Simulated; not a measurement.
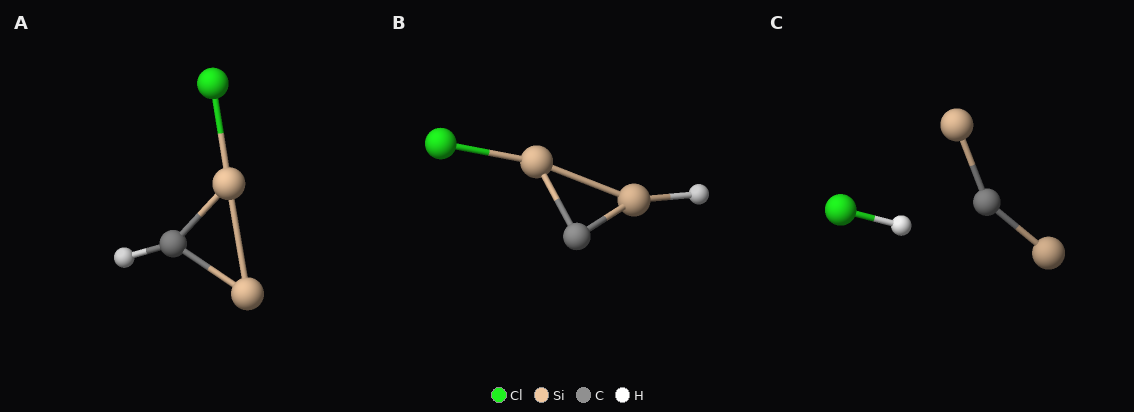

3 stationary structures of one formula. Geometries: PBE-D4/def2-SVP. Electronic energies: PBE-D4/def2-SVP, without zero-point energy. No frequency run is at hand to confirm each as a minimum.

Which structure is the most stable?

A is lowest (Cs); C lies 183.4 kJ/mol above it (Cs), B lies 252.5 kJ/mol above it.

Run times: 3 timed runs behind this (inputs of 5 atoms) needed 6 to 30 s of wall time each, on 2 threads of Arm Neoverse V1. The hosts were shared with other jobs. The program was a development build.
